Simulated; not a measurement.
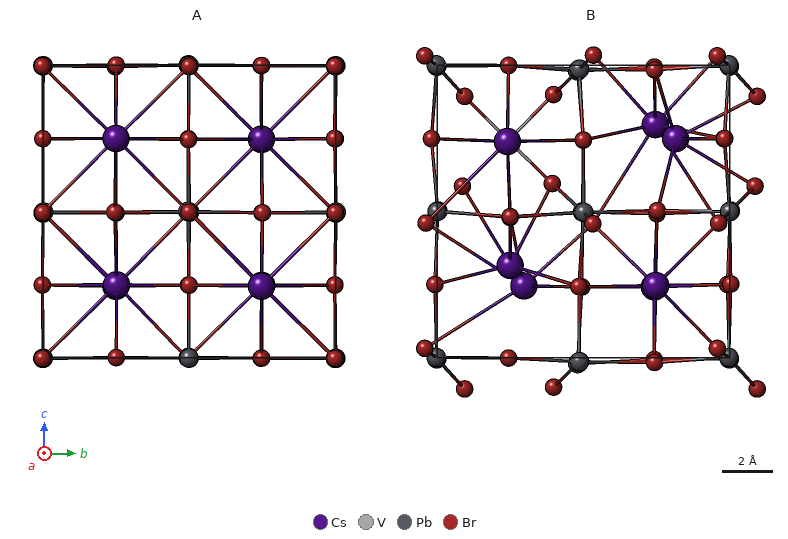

Two geometries of a defect cell of composition Cs7VPb8Br24 (cell charge −1), drawn at one scale. One is the start of a relaxation, the other its converged end. Style: ball-and-stick. Shown: the cell of the calculation (origin shifted), along the a axis.

Level of theory: DFT, PBEsol, PAW, plane waves. (plane-wave cutoff 420 eV; k-point mesh 1 × 1 × 1; mesh shifted by (0.25, 0.25, 0.25); collinear spin; atoms relaxed in a fixed cell; force threshold 0.03 eV/Å; at most 80 steps)

> Which one is relaxed?

Structure B is the relaxed one. The atoms of the start lie slightly off their symmetric places, so part of the fall in energy undoes that. The energy falls by 3.487 eV per cell of the calculation in 29 geometry steps. The largest force component goes from 0.41 to 0.0073 eV/Å. The largest moves, 1.69 Å, are those of Br atoms. By element the largest moves are Br 1.69 Å, Cs 1.01 Å, Pb 0.32 Å, V 0.07 Å. The cell stays as it was. Among the contacts that change: Br–Cs 4.156 → 5.841 Å, Br–V 4.166 → 2.486 Å, Br–Cs 4.167 → 5.726 Å, Br–V 4.151 → 2.605 Å. New bonds form, among them: Br–V (4.13 → 2.59 Å), Br–V (4.15 → 2.60 Å), Br–V (4.16 → 2.48 Å), Br–V (4.17 → 2.49 Å). Bonds break, among them: Br–Cs (4.13 → 5.58 Å), Br–Cs (4.15 → 5.57 Å), Br–Cs (4.15 → 5.83 Å), Br–Cs (4.16 → 5.62 Å). Bond angles that change, for instance: Pb–Br–Pb 178.6° → 128.6°, Pb–Br–Pb 177.7° → 127.9°, Cs–Br–Pb 89.8° → 122.8°. The run may lie on a higher electronic state than the lowest, so the end point isn't shown to be the ground-state structure.

Limits of the set-up: the cell is charged, on a uniform background, and energies carry no finite-size correction.

The PBEsol relaxation behind this (40 atoms in its input) took 2 min (wall time) on one NVIDIA GB200 GPU, with 8 threads of Arm Neoverse V2. Launch command: `dft run in.yaml --threads 8 --pin off --max-ram 118750MiB --runs-dir r --events-out ev --progress --plain --backend cuda --devices 0, --max-vram 170GiB`. The host was shared, and the program was a development build.
